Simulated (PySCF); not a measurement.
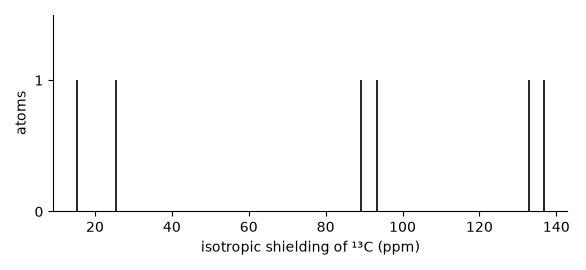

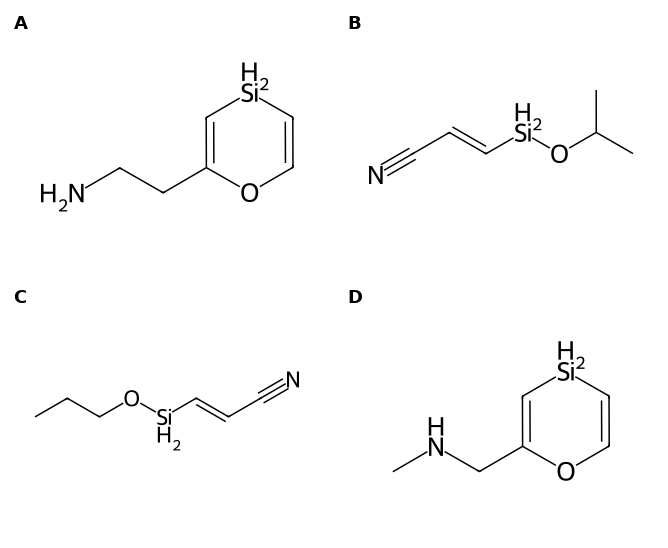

The sticks are computed shieldings of one of the molecules, for one fixed geometry (GFN2-xTB) with near-equal lines merged to their mean. Low shielding means a high chemical shift. Method: GIAO PBE0/pcSseg-1 NMR shielding, non-relativistic, gas phase (PySCF 2.14.0).

Match the spectrum to a structure.

Answer. A, `NCCC1=C[SiH2]C=CO1`. Its 6 C atoms give lines at 15.2, 25.5, 89.3, 93.4, 132.8, 136.8 ppm.

The geometry is semi-empirical. Around Si such bond lengths and angles can be off by a tenth of an ångström or more and by several degrees, and values that hang on the shape move with them.

Time and hardware: 4 timed runs behind this (PBE0/pcSseg-1 NMR shielding; inputs of 20 atoms) took 30 to 43 s of wall time each, on one thread of Intel Xeon 6975P-C. The hosts were shared with other jobs.
